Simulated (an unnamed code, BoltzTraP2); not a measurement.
# CdGeS2 (invented, CuAu-ordered zincblende type): band edges, effective masses and transport, part 2 of 4

How do electrons and holes move in CdGeS2 (invented, CuAu-ordered zincblende type)? Find the band edges, their curvature and the transport coefficients against doping.

unnamed code; DFT PBEsol, scalar-relativistic, plane waves, PAW.

So far, gap on the ground-state mesh (eV): step 3 (rough relaxation) 0.0918; step 4 (k-mesh 8×8×6, smearing width 0.01 eV, other force threshold) 0.179. The relaxed cell has a = 4.214, c = 5.853 Å (conventional setting).

## (5) Tight relaxation

The runs that follow take small differences, which need a base closer to rest than an ordinary relaxation gives.

Contents of input.yaml:

```yaml
crystal:
  lattice:
    - [4.2140418264, 0.0, 0.0]
    - [0.0, 4.2140418264, 0.0]
    - [0.0, 0.0, 5.8531716067]
  atoms:
    - { symbol: Cd, position: [0.0, 0.0, 0.0] }
    - { symbol: Ge, position: [0.5, 0.5, 0.5] }
    - { symbol: S, position: [0.0, 0.5, 0.2413511936] }
    - { symbol: S, position: [0.5, 0.0, 0.7586488064] }
kpoints:
  mp_grid: { grid: [8, 8, 6] }
hamiltonian:
  xc: pbesol
scf:
  occupations: { method: gaussian, width: 0.01 }
output:
  forces: true
  stress: true
  eigenvalues: true
relax:
  adjacent_minimum: "off"
  f_tol: 0.001
  max_steps: 60
  cell: { stress_tol: 0.01 }
```

On the command line:

```
$ dft run input.yaml --threads 2 --pin off --max-ram 5120MiB --backend cpu --events-out ev --progress --plain --runs-dir out
```

Numbers of over 12 decimals in the logs are rounded to 6 here.

Output:

```text
[...]
Crystal: 4 atoms, lattice volume = 103.941 Å³
Basis set: ecut = 420 eV, 1983 PW (Γ), exchange–correlation on 60×60×80 points (8 copies of the dense FFT grid, shifted against one another)
Bands: 28, of which v1, the nominal top of the filled ones, is band 23 counted from 1 (22 counted from 0)
Symmetry: 8 space group operations
[...]
k-points: 60 of 384 (time reversal used)
[...]
--- Relaxed structure (2 steps of the walk, 2 accepted, 1 SCFs on fresh bases) ---
[...]
cell:  # Å, volume = 103.8615 Å³
    - [4.212677, 0.0, 0]
    - [0.0, 4.212677, 0.0]
    - [0, 0.0, 5.852460]
  atoms:
    - { symbol: Cd, position: [0, 0.0, 0] }
    - { symbol: Ge, position: [0.500000, 0.500000, 0.5] }
    - { symbol: S, position: [0, 0.500000, 0.241439] }
    - { symbol: S, position: [0.500000, 0.0, 0.758561] }
[key lines of the parts left out:]
SCF converged after 6 iterations
Free energy (F): -14208.350762 eV
Fermi energy:    6.888467 eV
P = ⅓ Tr σ = 0.0019 GPa (0.019 kbar)
```

Run time: 17 s. Hardware: 2 threads of Intel Xeon Platinum 8488C (Sapphire Rapids), shared host; peak memory 0.52 GiB.

Little changed from the start: no atom moved by 0.005 Å and no cell edge by 0.1 %.

This step gave:

| Property | Result |
| --- | --- |
| pressure | 0.001901 GPa |
| volume per atom | 25.97 Å³ |
| gap on the ground-state mesh | 0.1754 eV |
| direct gap on the ground-state mesh | 1.028 eV |

Between step 4 and this run (other force threshold) the value for the gap on the ground-state mesh moves from 0.179 eV to 0.175 eV.

## (6) Band mesh and path

Transport needs the bands over the whole zone. They are solved at fixed density on 14×14×10 points, with empty bands.

Contents of input.yaml:

```yaml
crystal:
  lattice:
    - [4.2126765512, 0.0, 0.0]
    - [0.0, 4.2126765512, 0.0]
    - [0.0, 0.0, 5.8524602275]
  atoms:
    - { symbol: Cd, position: [0.0, 0.0, 0.0] }
    - { symbol: Ge, position: [0.5, 0.5, 0.5] }
    - { symbol: S, position: [0.0, 0.5, 0.2414390159] }
    - { symbol: S, position: [0.5, 0.0, 0.7585609841] }
kpoints:
  mp_grid: { grid: [8, 8, 6] }
  band_path:
    path:
      - [[0.0, 0.0, 0.0], [0.0, 0.5, 0.0], [0.5, 0.5, 0.0], [0.0, 0.0, 0.0], [0.0, 0.0, 0.5], [0.0, 0.5, 0.5], [0.5, 0.5, 0.5], [0.0, 0.0, 0.5]]
      - [[0.0, 0.5, 0.0], [0.0, 0.5, 0.5]]
      - [[0.5, 0.5, 0.0], [0.5, 0.5, 0.5]]
    npoints: 8
hamiltonian:
  xc: pbesol
scf:
  occupations: { method: gaussian, width: 0.01 }
  n_extra_bands: 10
output:
  eigenvalues: true
  boltztrap: { nscf_kmesh: [14, 14, 10] }
checkpoint:
  read: start.run
  write: ck
  compress: false
  write_wavefunctions: false
  write_every: 100000
```

Output:

```text
Warning: checkpoint.read: basis.xc_grid differs: saved 2, current 1 (points along each axis for each point of the dense box; where the key is left out runs that use forces, runs that use the stress, dielectric runs by a finite field, finite-displacement phonons, runs of phonons.displacement_patterns under a GGA or a meta-GGA, phonons by method: dfpt, dielectric runs by the response, runs on support functions, runs on [...]
[...]
Crystal: 4 atoms, lattice volume = 103.862 Å³
Basis set: ecut = 420 eV, 1983 PW (Γ)
Bands: 33, of which v1, the nominal top of the filled ones, is band 23 counted from 1 (22 counted from 0)
Symmetry: 8 space group operations
[...]
k-points: 60 of 384 (time reversal used)
[...]
SCF iter   2: F=-14208.350850 eV  HF=-14208.350850 eV  |F-HF|=2.16e-10  |Δ(HF+E_count)|=   5.34e-8  Δρ=6.04e-7  dr2=3.28e-10  ethr=1.27e-12  ⟨swp⟩=5.6  Hψ=6537  notcnv=0
SCF 1 converged in 2 iterations: F = -14208.350850 eV  dr2 = 3.28e-10
[...]
NSCF: frozen V_eff on 75 k-points
[...]
SCF converged after 2 iterations
Free energy (F): -14208.350850 eV
[...]
Internal energy: -14208.350850 eV  (E = F + TS)
E sigma→0 (E₀):  -14208.350850 eV
Fermi energy:    6.888499 eV
[...]
--- Band table (eV; the first three rows and the last of 60) ---
  k-point 0: bands = [... 19 lower, 3.9591, 4.6305, 4.6788, 4.6788, 7.0452, 7.9145, 9.1144, 9.1144, ... 6 higher]
  k-point 1: bands = [... 19 lower, 3.3725, 4.5264, 4.5264, 5.1578, 7.0714, 8.0526, 9.2862, 9.2862, ... 6 higher]
  k-point 2: bands = [... 19 lower, 3.0112, 4.1872, 4.1872, 5.7165, 7.0452, 8.4930, 9.5957, 9.6504, ... 6 higher]
  k-point 59: bands = [... 19 lower, 2.4894, 2.4894, 2.8380, 6.8008, 9.0313, 9.0313, 10.6362, 11.1718, ... 6 higher]
```

Wall time 20 s (2 threads); peak memory 0.65 GiB.

The electronic bands at the labelled points (eV, zero at the Fermi level of the run; v1 is the highest filled band, c1 the lowest empty one):

```
    point     v4     v3     v2     v1    c1    c2    c3    c4
        Γ  -2.93  -2.26  -2.21  -2.21  0.16  1.03  2.23  2.23
        X  -4.11  -3.50  -2.64  -0.98  2.21  2.29  2.47  2.74
        M  -4.03  -4.03  -3.44  -0.85  0.47  0.47  2.28  4.79
        Γ  -2.93  -2.26  -2.21  -2.21  0.16  1.03  2.23  2.23
        Z  -3.72  -2.92  -2.92  -0.94  0.09  2.08  2.40  2.96
        R  -3.26  -2.70  -2.58  -2.26  0.61  2.21  2.60  3.48
        A  -4.40  -4.40  -4.05  -0.09  2.14  2.14  3.75  4.28
        Z  -3.72  -2.92  -2.92  -0.94  0.09  2.08  2.40  2.96
jump to X  -4.11  -3.50  -2.64  -0.98  2.21  2.29  2.47  2.74
        R  -3.26  -2.70  -2.58  -2.26  0.61  2.21  2.60  3.48
jump to M  -4.03  -4.03  -3.44  -0.85  0.47  0.47  2.28  4.79
        A  -4.40  -4.40  -4.05  -0.09  2.14  2.14  3.75  4.28
```

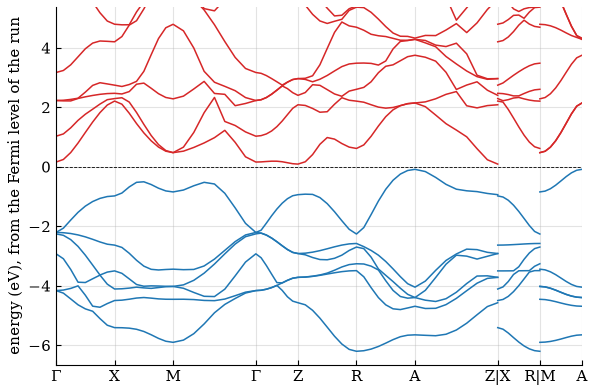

Electronic bands along the path; lines of filled and empty bands in two colours.

The path shows an indirect gap of 0.18 eV (valence top at A, conduction bottom at Z). The least direct gap is 1.03 eV.

## (7) Locating the extrema

An extremum need not lie on a mesh point. Small steps around each candidate give slope and curvature, and a Newton step moves towards the true extremum.

input.yaml, the sections that differ from step 6:

```yaml
kpoints:
  mp_grid: { grid: [8, 8, 6] }
output:
  eigenvalues: true
  eigenstates:
    kpoints:
      - [0.214285714, -0.5, 0.0]
      - [0.25, -0.5, 0.0]
      - [0.214285714, -0.464285714, 0.0]
      - [0.214285714, -0.5, 0.049616066]
      - [0.239539528, -0.474746186, 0.0]
      - [0.239539528, -0.525253814, 0.0]
      - [0.239539528, -0.5, 0.035083857]
      - [0.239539528, -0.5, -0.035083857]
      - [0.214285714, -0.474746186, 0.035083857]
      - [0.214285714, -0.474746186, -0.035083857]
      - [0.178571429, -0.5, 0.0]
      - [0.214285714, -0.535714286, 0.0]
      - [0.214285714, -0.5, -0.049616066]
      - [0.189031901, -0.525253814, 0.0]
      - [0.189031901, -0.474746186, 0.0]
      - [0.189031901, -0.5, -0.035083857]
      - [0.189031901, -0.5, 0.035083857]
      - [0.214285714, -0.525253814, -0.035083857]
      - [0.214285714, -0.525253814, 0.035083857]
# crystal, hamiltonian, scf, checkpoint: as in step 6
```

Output:

```text
[...]
Crystal: 4 atoms, lattice volume = 103.862 Å³
Basis set: ecut = 420 eV, 1983 PW (Γ)
Bands: 33, of which v1, the nominal top of the filled ones, is band 23 counted from 1 (22 counted from 0)
Symmetry: 8 space group operations
[...]
k-points: 60 of 384 (time reversal used)
[...]
SCF iter   2: F=-14208.350850 eV  HF=-14208.350850 eV  |F-HF|=2.16e-10  |Δ(HF+E_count)|=   5.34e-8  Δρ=6.04e-7  dr2=3.28e-10  ethr=1.27e-12  ⟨swp⟩=5.6  Hψ=6537  notcnv=0
SCF 1 converged in 2 iterations: F = -14208.350850 eV  dr2 = 3.28e-10
[...]
SCF converged after 2 iterations
Free energy (F): -14208.350850 eV
[...]
Internal energy: -14208.350850 eV  (E = F + TS)
E sigma→0 (E₀):  -14208.350850 eV
Fermi energy:    6.888499 eV
[...]
--- Band table (eV; the first three rows and the last of 60) ---
  k-point 0: bands = [... 19 lower, 3.9591, 4.6305, 4.6788, 4.6788, 7.0452, 7.9145, 9.1144, 9.1144, ... 6 higher]
  k-point 1: bands = [... 19 lower, 3.3725, 4.5264, 4.5264, 5.1578, 7.0714, 8.0526, 9.2862, 9.2862, ... 6 higher]
  k-point 2: bands = [... 19 lower, 3.0112, 4.1872, 4.1872, 5.7165, 7.0452, 8.4930, 9.5957, 9.6504, ... 6 higher]
  k-point 59: bands = [... 19 lower, 2.4894, 2.4894, 2.8380, 6.8008, 9.0313, 9.0313, 10.6362, 11.1718, ... 6 higher]
```

The job ended after 5.4 s (2 threads; peak memory 0.49 GiB).

## (8) Search between mesh points

input.yaml, the sections that differ from step 7:

```yaml
output:
  eigenvalues: true
  eigenstates:
    kpoints:
      - [0.226716518, -0.5, 0.0]
      - [0.23862128, -0.5, 0.0]
      - [0.226716518, -0.488095238, 0.0]
      - [0.226716518, -0.5, 0.016538689]
      - [0.235134456, -0.491582062, 0.0]
      - [0.235134456, -0.508417938, 0.0]
      - [0.235134456, -0.5, 0.011694619]
      - [0.235134456, -0.5, -0.011694619]
      - [0.226716518, -0.491582062, 0.011694619]
      - [0.226716518, -0.491582062, -0.011694619]
      - [0.214811756, -0.5, 0.0]
      - [0.226716518, -0.511904762, 0.0]
      - [0.226716518, -0.5, -0.016538689]
      - [0.21829858, -0.508417938, 0.0]
      - [0.21829858, -0.491582062, 0.0]
      - [0.21829858, -0.5, -0.011694619]
      - [0.21829858, -0.5, 0.011694619]
      - [0.226716518, -0.508417938, -0.011694619]
      - [0.226716518, -0.508417938, 0.011694619]
# crystal, kpoints, hamiltonian, scf, checkpoint: as in step 7
```

Output:

```text
[...]
Crystal: 4 atoms, lattice volume = 103.862 Å³
Basis set: ecut = 420 eV, 1983 PW (Γ)
Bands: 33, of which v1, the nominal top of the filled ones, is band 23 counted from 1 (22 counted from 0)
Symmetry: 8 space group operations
[...]
k-points: 60 of 384 (time reversal used)
[...]
--- Band table (eV; the first three rows and the last of 60) ---
  k-point 0: bands = [... 19 lower, 3.9591, 4.6305, 4.6788, 4.6788, 7.0452, 7.9145, 9.1144, 9.1144, ... 6 higher]
  k-point 1: bands = [... 19 lower, 3.3725, 4.5264, 4.5264, 5.1578, 7.0714, 8.0526, 9.2862, 9.2862, ... 6 higher]
  k-point 2: bands = [... 19 lower, 3.0112, 4.1872, 4.1872, 5.7165, 7.0452, 8.4930, 9.5957, 9.6504, ... 6 higher]
  k-point 59: bands = [... 19 lower, 2.4894, 2.4894, 2.8380, 6.8008, 9.0313, 9.0313, 10.6362, 11.1718, ... 6 higher]
[key lines of the parts left out:]
SCF converged after 2 iterations
Free energy (F): -14208.350850 eV
Fermi energy:    6.888499 eV
```

It took 5.2 s on 2 threads; peak memory 0.47 GiB.

## (9) Curvature at the band edges

Central differences along 13 directions give the curvature at each extremum. Two step lengths are used, which the caption names.

input.yaml, the sections that differ from step 8:

```yaml
output:
  eigenvalues: true
  eigenstates:
    kpoints:
      - [0.0, 0.0, -0.5]
      - [0.005363746, 0.0, -0.5]
      - [0.0, 0.005363746, -0.5]
      - [0.0, 0.0, -0.492548416]
      - [0.003792741, 0.003792741, -0.5]
      - [0.003792741, -0.003792741, -0.5]
      - [0.003792741, 0.0, -0.494730935]
      - [0.003792741, 0.0, -0.505269065]
      [... 257 more points cut here ...]
# crystal, kpoints, hamiltonian, scf, checkpoint: as in step 8
```

Output:

```text
[...]
Crystal: 4 atoms, lattice volume = 103.862 Å³
Basis set: ecut = 420 eV, 1983 PW (Γ)
Bands: 33, of which v1, the nominal top of the filled ones, is band 23 counted from 1 (22 counted from 0)
Symmetry: 8 space group operations
[...]
k-points: 60 of 384 (time reversal used)
[...]
SCF iter   2: F=-14208.350850 eV  HF=-14208.350850 eV  |F-HF|=2.16e-10  |Δ(HF+E_count)|=   5.34e-8  Δρ=6.04e-7  dr2=3.28e-10  ethr=1.27e-12  ⟨swp⟩=5.6  Hψ=6537  notcnv=0
SCF 1 converged in 2 iterations: F = -14208.350850 eV  dr2 = 3.28e-10
[...]
SCF converged after 2 iterations
Free energy (F): -14208.350850 eV
[...]
Internal energy: -14208.350850 eV  (E = F + TS)
E sigma→0 (E₀):  -14208.350850 eV
Fermi energy:    6.888499 eV
[...]
--- Band table (eV; the first three rows and the last of 60) ---
  k-point 0: bands = [... 19 lower, 3.9591, 4.6305, 4.6788, 4.6788, 7.0452, 7.9145, 9.1144, 9.1144, ... 6 higher]
  k-point 1: bands = [... 19 lower, 3.3725, 4.5264, 4.5264, 5.1578, 7.0714, 8.0526, 9.2862, 9.2862, ... 6 higher]
  k-point 2: bands = [... 19 lower, 3.0112, 4.1872, 4.1872, 5.7165, 7.0452, 8.4930, 9.5957, 9.6504, ... 6 higher]
  k-point 59: bands = [... 19 lower, 2.4894, 2.4894, 2.8380, 6.8008, 9.0313, 9.0313, 10.6362, 11.1718, ... 6 higher]
```

Run time: 21 s. Hardware: 2 threads; peak memory 0.72 GiB.

Numbers from this step:

```
gap                             : 0.1754 eV
least direct gap at the extrema : 1.028 eV
```

Principal masses from central differences at 0.008 and 0.03 1/Å; none where several bands meet, where no mass tensor could be fitted or where the gap at the point is too small for a parabola. Band extrema:

```
      band          point      k1    k2    k3  valleys in the zone  degeneracy  E - E_VBM (eV)  direct gap there (eV)  m1 (m_e)  m2 (m_e)  m3 (m_e)  DOS mass of one valley (m_e)  conductivity mass (m_e)  non-parabolicity (1/eV)
conduction              Z       0     0  -0.5                    1           1          0.1754                  1.028     0.435     0.435      1.18                         0.607                    0.551                        -
conduction              Γ       0     0     0                    1           1          0.2444                  2.366     0.365     0.365      3.16                         0.749                    0.518                        -
conduction              M    -0.5  -0.5     0                    1           2          0.5611                  1.321         -         -         -                             -                        -                        -
   valence              A    -0.5  -0.5  -0.5                    1           1               0                  2.231     0.543     0.848     0.848                         0.731                    0.714                        -
   valence  (0.23,-0.5,0)  0.2258  -0.5     0                    4           1         -0.4096                   1.75     0.476     0.639      9.95                          1.45                    0.796                        -
```

Cartesian directions of the cell. Directional masses, by row:

```
      band          point  branch from the edge  offset from the edge (eV)  m along 100 (m_e)  m along 010 (m_e)  m along 001 (m_e)  m along 110 (m_e)  m along 101 (m_e)  m along 011 (m_e)  m along 111 (m_e)
conduction              Z                     1                          0              0.435              0.435               1.19              0.436              0.635              0.635              0.551
conduction              Γ                     1                          0              0.365              0.365               3.13              0.365              0.657              0.657              0.516
conduction              M                     1                          0              0.669              0.669              0.363               1.29              0.471              0.471              0.697
conduction              M                     2                          0              0.466              0.466              0.363              0.349              0.408              0.408              0.353
   valence              A                     1                          0              0.846              0.846              0.542              0.848              0.662              0.662              0.715
   valence  (0.23,-0.5,0)                     1                          0              0.476               9.57              0.639              0.909              0.544                1.2              0.797
```

The refined gap is 0.175 eV, within a few meV of the value on the ground-state mesh.

(Continued in part 3 of 4.)

[Launcher and loader lines and one remark on files are left out of these logs.]

[Logs are printed without paths, hosts, clocks, repeated set-up lines and the standing remarks that a program may print on its own settings, such as how far it seeks lower states.]

[Hosts, paths, dates, database ids (printed as entryN), source tags and the programs' standing remarks are cut or masked in the printed files.]
